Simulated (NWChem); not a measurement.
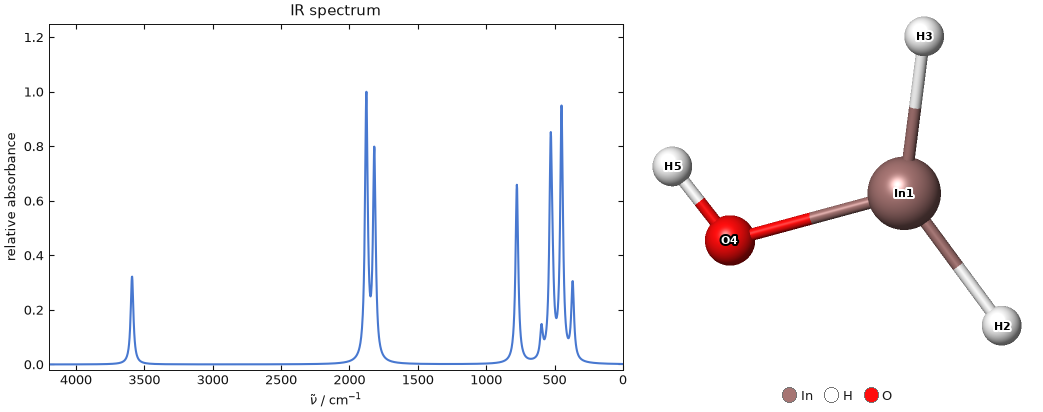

Infrared spectrum of InH₃O (InH2(OH)), SMILES [H][In]([H])[OH], singlet. Unscaled harmonic wavenumbers and double-harmonic intensities, Slater/def2-SVP in NWChem, at a geometry relaxed at this level, isolated molecule. Lorentzian lines of 24 cm⁻¹ full width. Close modes add up in the curve.

Which lines are the most intense?

Answer. 1876.0 cm⁻¹ (129.7 km/mol), 448.4 cm⁻¹ (123.3 km/mol) and 527.6 cm⁻¹ (102.4 km/mol).

List the modes.

Answer.
| cm⁻¹ | km/mol |
| --- | --- |
| 367.4 | 37.6 |
| 448.4 | 123.3 |
| 514.0 | 17.8 |
| 527.6 | 102.4 |
| 595.1 | 15.0 |
| 775.2 | 87.6 |
| 1817.7 | 101.7 |
| 1876.0 | 129.7 |
| 3589.7 | 43.3 |

Known limits of this run: core potentials past krypton; double-zeta basis.

The NWChem run behind this (5 atoms in its input) took 2 min of wall time on one thread of AMD EPYC 7R43 (Zen 3). The command was `nwchem sp.nw > sp.out`. The host was shared, so the time is rough.
